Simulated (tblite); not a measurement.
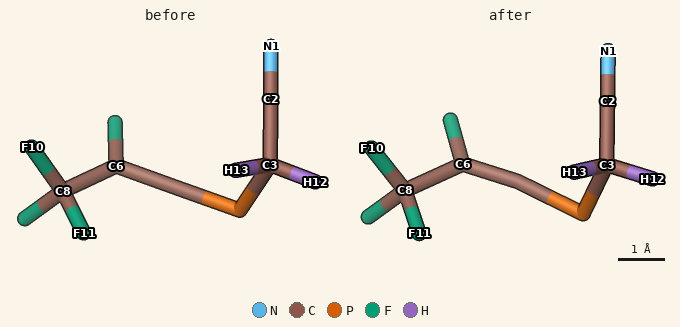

The structure of C5H2F4NP before (left) and after (right) a relaxation, at one scale.

A stick model, seen at a tilt.

Method: GFN2-xTB geometry optimisation, gas phase in tblite. 

Q: Describe what moved and what it gained.

A: The atom that moves furthest after the best rigid fit is a C atom (0.20 Å). Largest moves by element: C 0.20 Å, F 0.19 Å, N 0.17 Å, P 0.11 Å, H 0.09 Å. Among the contacts that change: C–C 1.465 → 1.517 Å, C–F 1.387 → 1.337 Å, C–P 1.678 → 1.634 Å, C–C 1.470 → 1.434 Å. Among the angles between lasting bonds that change: F–C–C 125.9° → 112.4°, C–P–C 110.9° → 99.3°, P–C–C 179.7° → 171.0°. Over 43 geometry steps the energy falls by 15.6 kcal/mol. The run took 0.25 s on 1 thread of Arm Neoverse V2 (shared host).
